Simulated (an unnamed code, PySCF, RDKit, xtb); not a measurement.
# Solving CaGaPO, step by step, part 2 of 2

Only the formula CaGaPO is given. Aim: find the structure of lowest free energy at 298.15 K, then its properties.

xtb, the unnamed code and PySCF; isolated molecules. Earlier steps stand in the parts before.

## (11) The ranking

Energies in kcal/mol from c595a; G adds the thermal terms to the CCSD(T)/def2-TZVPP energy.

| label | SMILES | spin | B3LYP-D3(BJ)/def2-SVP | HF/def2-TZVPP | MP2/def2-TZVPP | CCSD(T)/def2-TZVPP | G | share at equilibrium | T1 |
| --- | --- | --- | --- | --- | --- | --- | --- | --- | --- |
| c595a | [O]1[Ca][P][Ga]1 ‡ | singlet | 0.0 | 0.0 | 0.0 | 0.0 | 0.0 | 97.9 % | 0.021 |
| c469a | [Ca]1[O]2->[Ga][P]12 | triplet | 0.6 | -26.8 | 9.8 | 4.2 | 2.3 | 2.1 % | 0.021 |
| c058 | [Ga][P]1[O][Ca]1 ‡ | singlet | 2.2 | 5.8 | 12.8 | 9.5 | 8.1 | < 0.1 % | 0.028 |

‡ marks the bonded skeleton alone, with all bonds drawn single: no Lewis structure was assigned that passes a check against the bond lengths.

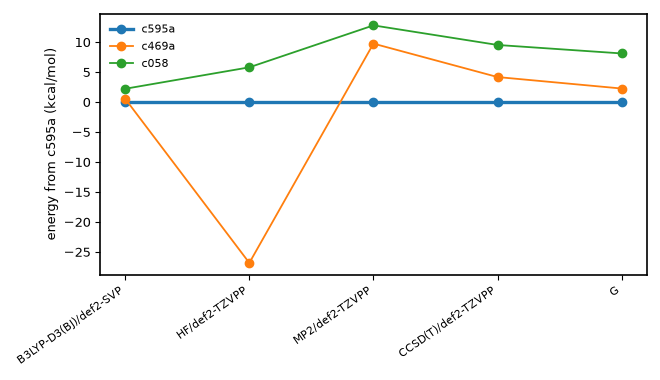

The finalists at each level, measured from c595a.

Lowest found: c595a, `[O]1[Ca][P][Ga]1` ‡, a singlet of point group Cs. Bond lengths: Ca1–O3 2.056 Å, Ga2–O3 1.795 Å, Ca1–P4 2.871 Å, Ga2–P4 2.187 Å. Angles: O3–Ga2–P4 118.7°, O3–Ca1–P4 86.6°, Ca1–O3–Ga2 90.6°, Ca1–P4–Ga2 64.0°.

```xyz
4

Ca    0.0551    0.9124   -0.0918
Ga   -0.9886   -1.3113   -1.3141
O    -0.3142   -1.0653    0.3308
P    -1.0467    0.3876   -2.6907
```

‡ marks the bonded skeleton alone, with all bonds drawn single: no Lewis structure was assigned that passes a check against the bond lengths.

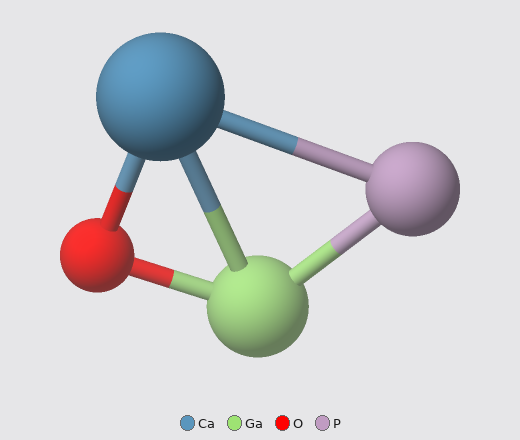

The lowest structure found, seen from a chosen angle (calcium blue, gallium green, oxygen red, phosphorus pink).

## (12) Density, orbitals and dipole (PBE0/def2-TZVPD)

Input file input.yaml:

```yaml
crystal:
  periodic: [false, false, false]
  atoms:
    - {symbol: Ca, position_ang: [0.055090, 0.912412, -0.091815]}
    - {symbol: Ga, position_ang: [-0.988638, -1.311260, -1.314116]}
    - {symbol: O, position_ang: [-0.314197, -1.065300, 0.330805]}
    - {symbol: P, position_ang: [-1.046680, 0.387594, -2.690737]}
basis:
  gaussian: {orbitals: def2-TZVPD}
output: {forces: true, orbitals: {seedname: orbitals}}
hamiltonian: {xc: {name: PBE0}}
```

Run with:

```console
$ dft run input.yaml --threads 2 --pin off --max-ram 4350MiB --events-out events.jsonl --progress --plain --runs-dir runs
```

Log, shortened:

```text
Warning: RAYON_NUM_THREADS=2 ignored (pool sized by the plan → 2); use --threads N
Functional definition: PBE0
  name "PBE0"
[...]
1299 factors; their error is unknown
[...]
mean field -82136.67533000 eV, -3018.4671441393 hartree, gradient 3.7e-5 eV, S^2 0.000000; 0 other end points of the search recorded, 0 dependent functions left out
[...]
reference -82136.67536562 eV, -3018.4671454482 hartree; 37, 37 occupied and 136, 136 virtual orbitals, 1299 factors
Total energy: -82136.67536562 eV, -3018.4671454482 hartree
Atom 0 at     0.055090     0.912412    -0.091815 Å, force    -0.097280    -0.124012    -0.173742 eV/Å
Atom 1 at    -0.988638    -1.311260    -1.314116 Å, force     0.202685     0.502074     0.186825 eV/Å
Atom 2 at    -0.314197    -1.065300     0.330805 Å, force    -0.129259    -0.136652    -0.250906 eV/Å
Atom 3 at    -1.046680     0.387594    -2.690737 Å, force     0.023854    -0.241410     0.237823 eV/Å
Dipole moment:     0.679553     0.928957     1.168392 e Å
```

It took 13 s on 2 threads of Arm Neoverse N1, shared host; peak memory 0.56 GiB.

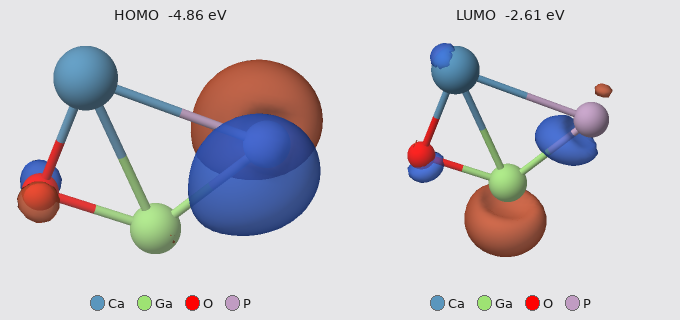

Frontier orbitals of this run, surfaces at ±0.2 Å^-3/2.

## (13) Frequencies after a tight-binding relaxation (GFN2-xTB)

Input file start.xyz:

```xyz
4
c595a
Ca     0.055090     0.912412    -0.091815
Ga    -0.988638    -1.311260    -1.314116
O     -0.314197    -1.065300     0.330805
P     -1.046680     0.387594    -2.690737
```

Run with:

```console
$ xtb start.xyz --gfn 2 --ohess tight
```

Log, shortened:

```text
* xtb version 6.7.1
[...]
          :  # basis functions                  34          :
[...]
          :  # electrons                        16          :
[...]
          :  Hamiltonian                  GFN2-xTB          :
[...]
          :  net charge                          0          :
          :  unpaired electrons                  0          :
[...]
   *** convergence criteria satisfied after 19 iterations ***
[...]
   *** GEOMETRY OPTIMIZATION CONVERGED AFTER 10 ITERATIONS ***
[...]
   *** convergence criteria satisfied after 3 iterations ***
[...]
         ::                     SUMMARY                     ::
         :::::::::::::::::::::::::::::::::::::::::::::::::::::
         :: total energy              -8.275254723598 Eh    ::
         :: gradient norm              0.000063401295 Eh/a0 ::
         :: HOMO-LUMO gap              0.750959173395 eV    ::
         ::.................................................::
         :: SCC energy                -8.293550184022 Eh    ::
         :: -> isotropic ES            0.103929416031 Eh    ::
         :: -> anisotropic ES         -0.007173938107 Eh    ::
         :: -> anisotropic XC          0.006038476994 Eh    ::
         :: -> dispersion             -0.003313535851 Eh    ::
         :: repulsion energy           0.018295460424 Eh    ::
         :: add. restraining           0.000000000000 Eh    ::
         :: total charge               0.000000000000 e     ::
         :::::::::::::::::::::::::::::::::::::::::::::::::::::
[...]
         8        2.0000           -0.3310949              -9.0095 (HOMO)
         9        0.0000           -0.3034976              -8.2586 (LUMO)
[...]
     #   Z          covCN         q      C6AA      α(0)
     1  20          2.313     0.564   197.479    34.732
     2  31          2.505     0.197   213.740    32.786
     3   8          1.423    -0.648    26.632     6.952
     4  15          1.724    -0.112   185.472    25.713
[...]
molecular dipole:
                 x           y           z       tot (Debye)
 q only:        0.296       1.523      -0.294
   full:        0.254       0.587       0.264       1.760
molecular quadrupole (traceless):
[...]
          | TOTAL ENERGY               -8.275254723620 Eh   |
          | TOTAL ENTHALPY             -8.264664040640 Eh   |
          | TOTAL FREE ENERGY          -8.302873644100 Eh   |
          | GRADIENT NORM               0.000063411591 Eh/α |
[...]
```

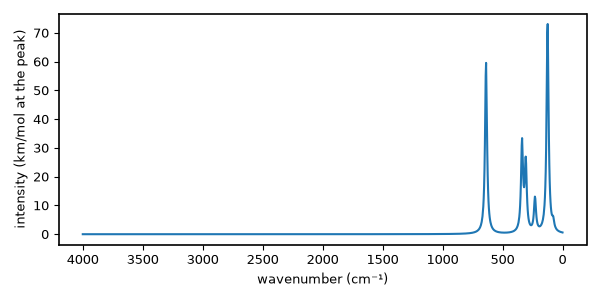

Harmonic infrared spectrum, unscaled, lines broadened by 10 cm⁻¹.

## (14) Electronic excitations (TD-CAM-B3LYP/def2-SVPD)

An in-house driver calls PySCF's response routines at TD-CAM-B3LYP/def2-SVPD; it has no typed input.

Log:

```text
coarse grid: 26344 points
cycle   1  E = -3018.3928698612  dE =  3.106e-02  |g| = 1.166e+00  |ddm| = 3.021e+00
cycle   2  E = -3016.4227220716  dE =  1.970e+00  |g| = 2.972e+00  |ddm| = 3.262e+00
cycle   3  E = -3018.6283463670  dE = -2.206e+00  |g| = 4.504e-01  |ddm| = 2.483e+00
cycle   4  E = -3018.6701245087  dE = -4.178e-02  |g| = 2.728e-01  |ddm| = 9.680e-01
cycle   5  E = -3018.6928665326  dE = -2.274e-02  |g| = 2.595e-02  |ddm| = 3.842e-01
cycle   6  E = -3018.6934762585  dE = -6.097e-04  |g| = 1.392e-02  |ddm| = 8.790e-02
cycle   7  E = -3018.6937330397  dE = -2.568e-04  |g| = 6.037e-03  |ddm| = 5.041e-02
cycle   8  E = -3018.6938572850  dE = -1.242e-04  |g| = 2.888e-03  |ddm| = 4.951e-02
cycle   9  E = -3018.6938847997  dE = -2.751e-05  |g| = 1.498e-03  |ddm| = 2.697e-02
cycle  10  E = -3018.6938886197  dE = -3.820e-06  |g| = 6.305e-04  |ddm| = 9.053e-03
final grid: 49504 points
cycle  11  E = -3018.6938808875  dE = -4.001e-07  |g| = 7.067e-04  |ddm| = 2.836e-03
cycle  12  E = -3018.6938807061  dE =  1.815e-07  |g| = 1.278e-03  |ddm| = 2.932e-03
cycle  13  E = -3018.6938812508  dE = -5.448e-07  |g| = 2.149e-04  |ddm| = 1.665e-03
cycle  14  E = -3018.6938812861  dE = -3.532e-08  |g| = 1.108e-04  |ddm| = 4.515e-04
cycle  15  E = -3018.6938813318  dE = -4.569e-08  |g| = 8.015e-05  |ddm| = 9.983e-04
cycle  16  E = -3018.6938813386  dE = -6.763e-09  |g| = 1.552e-05  |ddm| = 4.347e-04
cycle  17  E = -3018.6938813391  dE = -4.825e-10  |g| = 6.561e-06  |ddm| = 9.517e-05
converged SCF energy = -3018.6938813391

Static polarisability (au): isotropic 113.044, principal 89.461 113.923 135.747

Singlet excitations
state   eV       nm        f      main configurations
  1   0.8807   1407.8   0.00403   H->L 0.69, H->L+1 0.30
  2   1.5558    796.9   0.01946   H-1->L 0.72, H-1->L+1 0.26
  3   1.9992    620.2   0.00372   H->L+1 0.65, H->L 0.30
  4   2.6506    467.8   0.08324   H-1->L+1 0.62, H-1->L 0.25
  5   3.3472    370.4   0.04000   H-2->L 0.62, H->L+5 0.17, H-2->L+1 0.14
  6   3.5144    352.8   0.01873   H->L+2 0.95
  7   3.6357    341.0   0.00053   H->L+3 0.86
  8   3.7385    331.6   0.03020   H->L+4 0.86

Triplet excitations (Tamm-Dancoff, eV): 0.5571 1.0484 1.9073
```

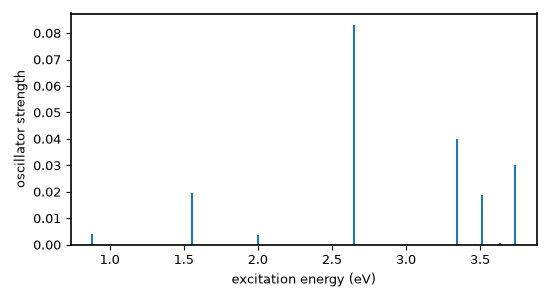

Vertical excitations as sticks.

The roots found:

| excited state | energy (eV) | strength |
| --- | --- | --- |
| 1 | 0.881 | 0.0040 |
| 2 | 1.556 | 0.0195 |
| 3 | 1.999 | 0.0037 |
| 4 | 2.651 | 0.0832 |
| 5 | 3.347 | 0.0400 |
| 6 | 3.514 | 0.0187 |
| 7 | 3.636 | 0.0005 |
| 8 | 3.739 | 0.0302 |

## (15) NMR shieldings (GIAO PBE0/pcSseg-1)

An in-house driver calls PySCF's response routines at GIAO PBE0/pcSseg-1; it has no typed input.

Log:

```text
coarse grid: 26344 points
cycle   1  E = -3017.7666275600  dE =  1.464e-02  |g| = 1.484e+00  |ddm| = 3.009e+00
cycle   2  E = -3013.7987258742  dE =  3.968e+00  |g| = 3.539e+00  |ddm| = 3.747e+00
cycle   3  E = -3017.7370013594  dE = -3.938e+00  |g| = 1.218e+00  |ddm| = 3.381e+00
cycle   4  E = -3018.0786973213  dE = -3.417e-01  |g| = 3.496e-01  |ddm| = 1.371e+00
cycle   5  E = -3018.0666681583  dE =  1.203e-02  |g| = 3.682e-01  |ddm| = 9.791e-01
cycle   6  E = -3018.1254703622  dE = -5.880e-02  |g| = 3.820e-02  |ddm| = 5.778e-01
cycle   7  E = -3018.1259077656  dE = -4.374e-04  |g| = 1.508e-02  |ddm| = 6.853e-02
cycle   8  E = -3018.1259802201  dE = -7.245e-05  |g| = 4.656e-03  |ddm| = 2.824e-02
cycle   9  E = -3018.1259884083  dE = -8.188e-06  |g| = 1.218e-03  |ddm| = 8.525e-03
final grid: 49504 points
cycle  10  E = -3018.1260137929  dE =  2.550e-07  |g| = 1.898e-03  |ddm| = 4.423e-03
cycle  11  E = -3018.1260113278  dE =  2.465e-06  |g| = 3.930e-03  |ddm| = 6.033e-03
cycle  12  E = -3018.1260146402  dE = -3.312e-06  |g| = 6.790e-04  |ddm| = 3.320e-03
cycle  13  E = -3018.1260147699  dE = -1.297e-07  |g| = 1.324e-04  |ddm| = 9.266e-04
cycle  14  E = -3018.1260147766  dE = -6.715e-09  |g| = 5.808e-05  |ddm| = 2.551e-04
cycle  15  E = -3018.1260147783  dE = -1.691e-09  |g| = 2.172e-05  |ddm| = 1.127e-04
cycle  16  E = -3018.1260147786  dE = -3.606e-10  |g| = 6.628e-06  |ddm| = 8.587e-05
converged SCF energy = -3018.1260147786

GIAO shielding tensors (ppm)
atom      isotropic    diamagn.    paramagn.     s11        s22        s33       span
  0 Ca    1083.721    1421.354    -337.633    980.381   1116.416   1154.365    173.984
  1 Ga    1575.910    2644.388   -1068.478    471.477   1166.504   3089.748   2618.271
  2 O     -240.599     400.976    -641.575   -730.652   -234.895    243.751    974.404
  3 P      -37.303     967.807   -1005.110   -362.366   -193.765    444.221    806.586
```

Isotropic shieldings (absolute, not shifts):

| atoms | shielding (ppm) |
| --- | --- |
| Ca1 | 1083.7 |
| Ga2 | 1575.9 |
| O3 | -240.6 |
| P4 | -37.3 |

## (16) The cation at the same geometry (PBE0/def2-TZVPD)

Input file input.yaml:

```yaml
crystal:
  periodic: [false, false, false]
  atoms:
    - symbol: Ca
      position_ang: [0.055090, 0.912412, -0.091815]
    - symbol: Ga
      position_ang: [-0.988638, -1.311260, -1.314116]
    - symbol: O
      position_ang: [-0.314197, -1.065300, 0.330805]
    - symbol: P
      position_ang: [-1.046680, 0.387594, -2.690737]
basis:
  gaussian: {orbitals: def2-TZVPD}
hamiltonian: {xc: {name: PBE0}}
magnetization: {spin_polarized: true, initial_magnetization: 1}
total_charge: 1
```

Run with:

```console
$ dft run input.yaml --threads 2 --pin off --max-ram 4350MiB --events-out events.jsonl --progress --plain --runs-dir runs
```

Log:

```text
Warning: RAYON_NUM_THREADS=2 ignored (pool sized by the plan → 2); use --threads N
Functional definition: PBE0
  name "PBE0"
  parameter a = 0.25
  parameter kappa = 0.804
  parameter beta = 0.06672455060314922
  exchange = (1 - a)*pbe_x(kappa = kappa, mu = beta*pi^2/3) + a*exact_x
  correlation = pbe_c(beta = beta)
1299 factors; their error is unknown
mean field evaluation 1: about -82106.1848 eV, gradient 8.0e1 eV
mean field evaluation 2: about -81889.4000 eV, gradient 1.4e2 eV
mean field evaluation 4: about -82122.8014 eV, gradient 3.9e1 eV
mean field evaluation 8: about -82129.9188 eV, gradient 4.6e-1 eV
mean field evaluation 16: about -82130.1691 eV, gradient 9.6e-3 eV
mean field evaluation 32: about -82130.1583 eV, gradient 1.1e0 eV
mean field -82130.16912105 eV, -3018.2280453704 hartree, gradient 2.0e-5 eV, S^2 0.761729; 4 other end points of the search recorded, 0 dependent functions left out
reference -82130.16915856 eV, -3018.2280467490 hartree; 37, 36 occupied and 136, 137 virtual orbitals, 1299 factors
Total energy: -82130.16915856 eV, -3018.2280467490 hartree
```

Run time: 38 s. Hardware: 2 threads of Arm Neoverse N1, shared host; peak memory 0.81 GiB.

Difference from the parent: 6.51 eV.

## (17) The anion at the same geometry (PBE0/def2-TZVPD)

Input file input.yaml:

```yaml
crystal:
  periodic: [false, false, false]
  atoms:
    - {symbol: Ca, position_ang: [0.055090, 0.912412, -0.091815]}
    - {symbol: Ga, position_ang: [-0.988638, -1.311260, -1.314116]}
    - {symbol: O, position_ang: [-0.314197, -1.065300, 0.330805]}
    - {symbol: P, position_ang: [-1.046680, 0.387594, -2.690737]}
basis:
  gaussian: {orbitals: def2-TZVPD}
hamiltonian: {xc: pbe0}
total_charge: -1
magnetization: {spin_polarized: true, initial_magnetization: 1}
scf: {lower_state_search: off}
```

Run with:

```console
$ dft run input.yaml --threads 2 --pin off --max-ram 4350MiB --events-out events.jsonl --progress --plain --runs-dir runs
```

Log, shortened:

```text
Warning: RAYON_NUM_THREADS=2 ignored (pool sized by the plan → 2); use --threads N
Functional definition: PBE0
  name "PBE0"
[...]
1299 factors; their error is unknown
[...]
mean field -82138.08217197 eV, -3018.5188446282 hartree, gradient 7.0e-6 eV, S^2 0.830544; 0 other end points of the search recorded, 0 dependent functions left out
reference -82138.08220094 eV, -3018.5188456929 hartree; 38, 37 occupied and 135, 136 virtual orbitals, 1299 factors
Total energy: -82138.08220094 eV, -3018.5188456929 hartree
Checks for a lower state left out: stability, starts, cluster_reference, orbital_swaps, neighbouring_geometries, increment
```

It took 13 s on 2 threads of Arm Neoverse N1, shared host; peak memory 0.66 GiB.

Parent less the species with the added electron: 1.41 eV.

## (18) The triplet at the same geometry (PBE0/def2-TZVPD)

Input file input.yaml:

```yaml
crystal:
  periodic: [false, false, false]
  atoms:
    - symbol: Ca
      position_ang: [0.055090, 0.912412, -0.091815]
    - symbol: Ga
      position_ang: [-0.988638, -1.311260, -1.314116]
    - symbol: O
      position_ang: [-0.314197, -1.065300, 0.330805]
    - symbol: P
      position_ang: [-1.046680, 0.387594, -2.690737]
basis:
  gaussian:
    orbitals: def2-TZVPD
magnetization:
  spin_polarized: true
  initial_magnetization: 2
hamiltonian:
  xc: pbe0
```

Run with:

```console
$ dft run input.yaml --threads 2 --pin off --max-ram 4350MiB --events-out events.jsonl --progress --plain --runs-dir runs
```

Log:

```text
Warning: RAYON_NUM_THREADS=2 ignored (pool sized by the plan → 2); use --threads N
Functional definition: PBE0
  name "PBE0"
  parameter a = 0.25
  parameter kappa = 0.804
  parameter beta = 0.06672455060314922
  exchange = (1 - a)*pbe_x(kappa = kappa, mu = beta*pi^2/3) + a*exact_x
  correlation = pbe_c(beta = beta)
1299 factors; their error is unknown
mean field evaluation 1: about -82124.1487 eV, gradient 5.5e1 eV
mean field evaluation 2: about -81929.8994 eV, gradient 1.4e2 eV
mean field evaluation 4: about -82133.8959 eV, gradient 2.1e1 eV
mean field evaluation 8: about -82135.8742 eV, gradient 2.5e-1 eV
mean field evaluation 16: about -82136.1243 eV, gradient 1.4e-3 eV
mean field evaluation 32: about -82136.0118 eV, gradient 6.8e-1 eV
mean field -82136.12426301 eV, -3018.4468928009 hartree, gradient 1.3e-5 eV, S^2 2.008253; 2 other end points of the search recorded, 0 dependent functions left out
reference -82136.12429938 eV, -3018.4468941377 hartree; 38, 36 occupied and 135, 137 virtual orbitals, 1299 factors
Total energy: -82136.12429938 eV, -3018.4468941377 hartree
```

Run time: 33 s. Hardware: 2 threads of Arm Neoverse N1, shared host; peak memory 0.81 GiB.

It lies 0.55 eV above the singlet.

## (19) Stability of the closed-shell solution (PBE0/def2-SVP)

Input file input.py:

```python
from pyscf import gto, dft

mol = gto.M(
    atom='Ca 0.055090 0.912412 -0.091815; Ga -0.988638 -1.311260 -1.314116; O -0.314197 -1.065300 0.330805; P -1.046680 0.387594 -2.690737',
    max_memory=3100,
    basis='def2-svp',
    verbose=3,
    spin=0,
    charge=0,
)

myscf = dft.RKS(mol, xc='pbe0')
myscf = myscf.density_fit(auxbasis='def2-universal-jkfit')
myscf.grids.level = 3
myscf.max_cycle = 100
myscf.kernel()
if not myscf.converged:
    myscf = myscf.newton().run(myscf.mo_coeff, myscf.mo_occ)

energy = myscf.e_tot
print('Final energy', energy)
mo_i, mo_e, stable_i, stable_e = myscf.stability(internal=True, external=True, return_status=True)
print('stable: internal', stable_i, 'external', stable_e)
```

Run with:

```console
$ OMP_NUM_THREADS=2 python input.py
```

Log:

```text
converged SCF energy = -3017.92557988045
Final energy -3017.925579880447
<class 'pyscf.df.df_jk.DFRKS'> wavefunction is stable in the internal stability analysis
<class 'pyscf.df.df_jk.DFRKS'> wavefunction is stable in the real -> complex stability analysis
<class 'pyscf.df.df_jk.DFRKS'> wavefunction is stable in the RHF/RKS -> UHF/UKS stability analysis
stable: internal True external True
```

## (20) Outcome

This closing draws on all 2 parts.

| quantity | value |
| --- | --- |
| lowest structure found | [O]1[Ca][P][Ga]1 ‡, singlet, Cs |
| next finalist | [Ca]1[O]2->[Ga][P]12, triplet, 2.3 kcal/mol higher in G |
| share at equilibrium, among the finalists | 97.9 % |
| funnel | 14 starts, 12 minima at GFN2-xTB, 13 screening runs, 6 relaxed, 3 ranked |
| harmonic wavenumbers, lowest and highest (B3LYP-D3(BJ)/def2-SVP) | 181 and 674 cm⁻¹ |
| rotational constants, same geometry | 0.119, 0.08381, 0.04918 cm⁻¹ |
| dipole moment (PBE0/def2-TZVPD) | 7.88 D |
| HOMO energy (PBE0/def2-TZVPD) | -4.86 eV |
| LUMO energy (PBE0/def2-TZVPD) | -2.61 eV |
| HOMO–LUMO gap (PBE0/def2-TZVPD) | 2.25 eV |
| lowest excitation (TD-CAM-B3LYP/def2-SVPD) | 0.88 eV (f = 0.004) |
| strongest of the states computed, same level | 2.65 eV (f = 0.083) |
| lowest triplet excitation, same level, Tamm-Dancoff | 0.56 eV |
| vertical ionisation energy | 6.51 eV |
| vertical electron affinity | 1.41 eV |
| vertical triplet less singlet | +0.55 eV |

**Reading.** The search ends on `[O]1[Ca][P][Ga]1` ‡. The margin, 2.3 kcal/mol, is modest. B3LYP-D3(BJ)/def2-SVP and MP2/def2-TZVPP already put its bonding pattern lowest among the structures in one piece; HF/def2-TZVPP favours the triplet [Ca]1[O]2->[Ga][P]12. A large T1 diagnostic among the finalists warns that one reference determinant may not suffice. It concerns: the winner; the finalist [Ga][P]1[O][Ca]1 ‡ (singlet). Lowest found is not proven lowest: the search is finite, and each finalist counts with one conformer. Bonds to the alkali or alkaline-earth atom are largely ionic, and its place along soft bends is ill-defined. The lowest isomer need not be the one that is made and kept in a bottle, which depends on barriers.

‡ marks the bonded skeleton alone, with all bonds drawn single: no Lewis structure was assigned that passes a check against the bond lengths.
